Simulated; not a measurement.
Si2H7OF: several calculations on one system

### Relaxation

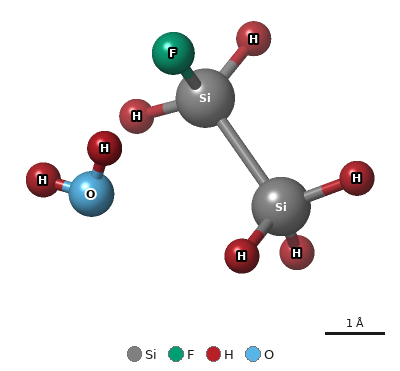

Si2H7OF, before the relaxation. A ball-and-stick model, seen at a tilt.

The run was meant to prepare an end point of a later path (reaction) calculation, from a guessed geometry; whether the relaxed structure still is that end point isn't judged here.

Method: RKS BHLYP-D4/cc-pVDZ.

The input:
```yaml
crystal:
  periodic: [false, false, false]
  atoms:
    - { symbol: Si, position_ang: [0.067107, -0.673725, -1.027712] }
    - { symbol: F, position_ang: [0.702629, 0.73921, -1.65133] }
    - { symbol: H, position_ang: [0.680373, -1.756595, -1.840796] }
    - { symbol: H, position_ang: [-1.393235, -0.664945, -1.277399] }
    - { symbol: Si, position_ang: [0.679217, -0.880271, 1.226178] }
    - { symbol: H, position_ang: [-0.314279, 2.164862, -0.356021] }
    - { symbol: O, position_ang: [-1.058065, 1.90556, 0.197988] }
    - { symbol: H, position_ang: [0.416845, 0.358244, 1.992264] }
    - { symbol: H, position_ang: [-0.09093, -2.011871, 1.81041] }
    - { symbol: H, position_ang: [2.127131, -1.215172, 1.297442] }
    - { symbol: H, position_ang: [-1.816694, 2.034703, -0.370925] }
basis:
  gaussian: { orbitals: cc-pVDZ }
hamiltonian:
  xc: { name: BHLYP }
  dispersion: d4
relax:
  f_tol: 0.03
  max_steps: 50
```

Launched with:
```bash
dft run input.yaml --threads 2 --pin off --max-ram 3072MiB --backend cpu --events-out ev --progress --plain --runs-dir out
```

Predict the outcome.

Over 6 accepted moves (7 points after the start) the energy falls by 0.008 eV. Largest force component: 0.28 eV/Å at the start, 0.016 eV/Å at the end. The line search rejected the trial step at point 1 of the run, counted from 0. H6 moves most after the best rigid fit: 0.13 Å. Largest moves by element: H 0.13 Å, F 0.04 Å, O 0.04 Å, Si 0.02 Å. Some distances before and after: Si1–F2 1.670 → 1.662 Å. Cost: 11 s on 2 threads of AMD EPYC 9R45 96-Core Processor (Zen 5) (shared host), peak memory 0.23 GiB.

Final geometry:

```xyz
11

Si    0.0781   -0.6578   -1.0188
F     0.6788    0.7638   -1.6354
H     0.7084   -1.7238   -1.8417
H    -1.3818   -0.6757   -1.2686
Si    0.6842   -0.8854    1.2354
H    -0.3431    2.0983   -0.4647
O    -1.0346    1.9004    0.1701
H     0.4381    0.3507    2.0101
H    -0.1098   -2.0090    1.8047
H     2.1240   -1.2525    1.3152
H    -1.8423    2.0910   -0.3060
```

After the run, drawn alike:

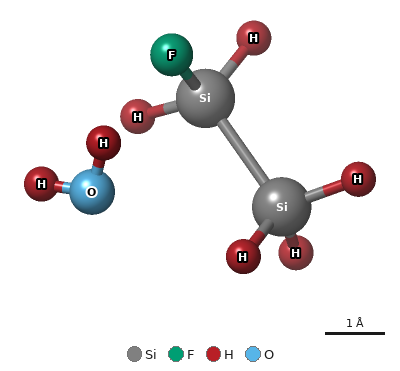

### Relaxation

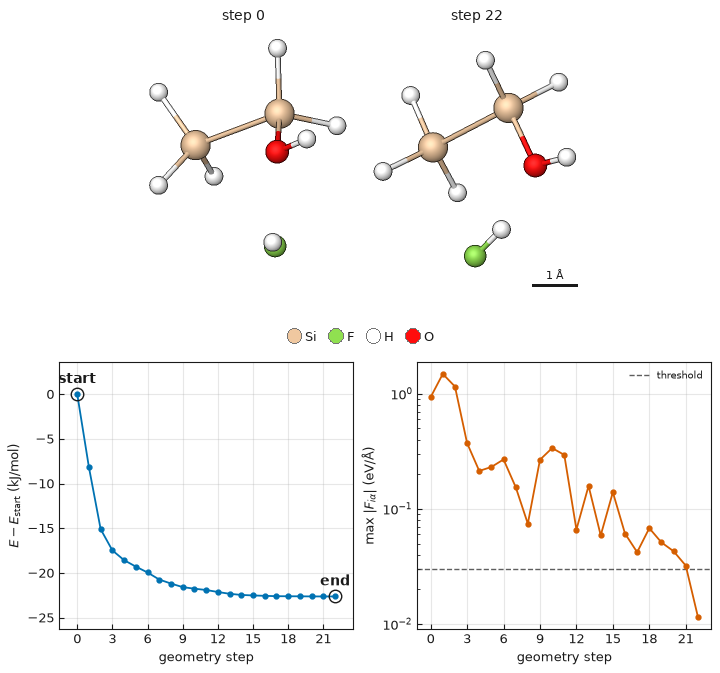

First and last geometry of a relaxation of Si2H7OF, with the history of the run. Style: ball-and-stick. Shown from a free direction.

The run was meant to prepare an end point of a later path (reaction) calculation, from a guessed geometry; whether the relaxed structure still is that end point isn't judged here.

Method: RKS BHLYP-D4/cc-pVDZ.

Input
```yaml
crystal:
  periodic: [false, false, false]
  atoms:
    - { symbol: Si, position_ang: [-0.735541, -0.43531, -0.672946] }
    - { symbol: F, position_ang: [1.58299, 1.434367, -0.495066] }
    - { symbol: H, position_ang: [-0.049776, -0.660194, -1.971994] }
    - { symbol: H, position_ang: [-1.959023, -1.287305, -0.663253] }
    - { symbol: Si, position_ang: [0.646095, -0.863373, 1.175548] }
    - { symbol: H, position_ang: [0.873468, 1.993112, -0.409578] }
    - { symbol: O, position_ang: [-1.246465, 1.22155, -0.534316] }
    - { symbol: H, position_ang: [0.659493, 0.327028, 2.062498] }
    - { symbol: H, position_ang: [0.106074, -2.016181, 1.948749] }
    - { symbol: H, position_ang: [2.024547, -1.196093, 0.740426] }
    - { symbol: H, position_ang: [-1.90176, 1.482401, -1.179968] }
basis:
  gaussian: { orbitals: cc-pVDZ }
hamiltonian:
  xc: { name: BHLYP }
  dispersion: d4
relax:
  f_tol: 0.03
  max_steps: 50
```

Launched with:
```bash
dft run input.yaml --threads 2 --pin off --max-ram 3072MiB --backend cpu --events-out ev --progress --plain --runs-dir out
```

### Read the history and describe the run.

It converged. The energy falls by 22.6 kJ/mol in 22 geometry steps. Largest force component: 0.93 eV/Å at the start, 0.012 eV/Å at the end. The largest moves after the best rigid fit, 1.00 Å, are those of F2 and H3. Largest moves by element: H 1.00 Å, F 1.00 Å, O 0.81 Å, Si 0.17 Å. Among the contacts that change: Si1–O7 1.739 → 1.709 Å, F2–H6 0.907 → 0.934 Å. Bond angles that change, for instance: Si1–Si5–H9 109.7° → 105.1°, Si1–O7–H11 114.0° → 118.3°. Among other motions, groups turn about Si1–Si5 by about 55°. The run took 29 s on 2 threads of AMD EPYC 9R45 96-Core Processor (Zen 5) (shared host), peak memory 0.23 GiB.

Limits of the set-up: the start holds two separate molecules, 2.3 Å apart at their closest, whose relative position is a soft coordinate.

### Path

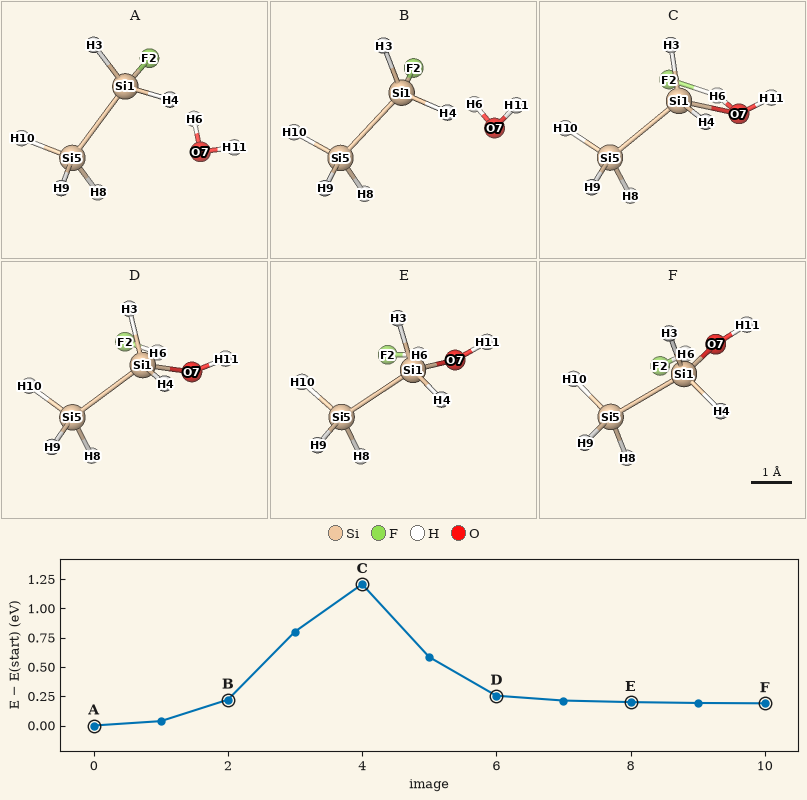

A search for the minimum-energy path of Si$_{2}$H$_{7}$OF by the nudged elastic band. Images are numbered from 0 (start) to 10 (end). Frames A to F are images 0, 2, 4, 6, 8, 10. Style: ball-and-stick. Shown from a free direction.

These are results of RKS BHLYP-D4/cc-pVDZ, not measurements. Set-up: 9 movable images; climbing image; force threshold 0.05 eV/Å; iteration limit 60; starting path through a guess of the saddle point.

Question: What happens along the path, and what is the barrier?

Answer: Breaking: H6–O7 (0.96 → 1.07 at the top → 1.65 Å), Si1–F2 (1.66 → 2.03 at the top → 3.40 Å). Forming: F2–H6 (2.05 → 1.30 at the top → 0.93 Å), Si1–O7 (3.03 → 1.88 at the top → 1.71 Å). Forward barrier 1.21 eV, backward barrier 1.02 eV, with image 4 at the top; the reaction energy is +0.19 eV. The band is converged. At the top, the vibrational analysis gives one imaginary mode (552i cm⁻¹), as a transition state must have.

Cost: 2.7 min on 2 threads of AMD EPYC 9R45 96-Core Processor (Zen 5) (shared host), peak memory 0.23 GiB.
